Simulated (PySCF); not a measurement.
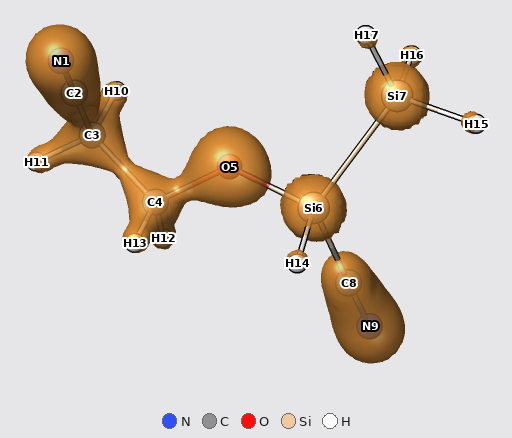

Figure. C4H8N2OSi2. Isosurface of the total electron density at 1.5 e/Å³ (orange), seen at a tilt.

Geometry: GFN2-xTB.

Theory: PySCF, PBE0/pcSseg-1, SCF density, gas phase, non-relativistic.

Input

```
{"job": {"kind": "nmr", "xc": "PBE0", "basis": "pcSseg-1"}, "charge": 0, "multiplicity": 1}
N      3.077245     1.970557    -0.755737
C      2.772753     1.097772    -0.084530
C      2.369130    -0.014213     0.738980
C      1.289532    -0.839173     0.028671
O      0.128141    -0.076911    -0.085189
Si    -1.253848    -0.374145    -0.889273
Si    -2.512548     1.465780    -0.323115
C     -1.967087    -1.988228    -0.234637
N     -2.398951    -2.951335     0.213505
H      1.969863     0.373988     1.679822
H      3.239578    -0.640668     0.947446
H      1.076964    -1.745873     0.608369
H      1.641623    -1.141809    -0.964828
H     -0.965751    -0.758518    -2.281494
H     -3.799032     1.353288    -1.014955
H     -2.787160     1.559653     1.114253
H     -1.887450     2.721863    -0.740802
```

Command:

```sh
OMP_NUM_THREADS=1 python probes_run.py task.json out
```

> How is the density connected at this value?

At this value the surface falls into eight separate pieces. It bridges the sampled C–N (1.14 Å), C–O (1.39 Å) and C–C (1.44 Å) contacts, where the density stays above the isovalue. It is pinched off along the sampled Si–O (1.63 Å) contacts. On the grid the lowest density along these lines, outside the cores, is 3.3 e/Å³ (C–N, 1.14 Å), 1.8 e/Å³ (C–O, 1.39 Å), 1.8 e/Å³ (C–C, 1.44 Å) and 0.99 e/Å³ (Si–O, 1.63 Å).

The PBE0/pcSseg-1 NMR shielding run behind this (17 atoms in its input) needed 81 s (wall time) on one thread of Arm Neoverse N1, with a peak memory of 0.93 GiB. The host was shared, so the time is rough.
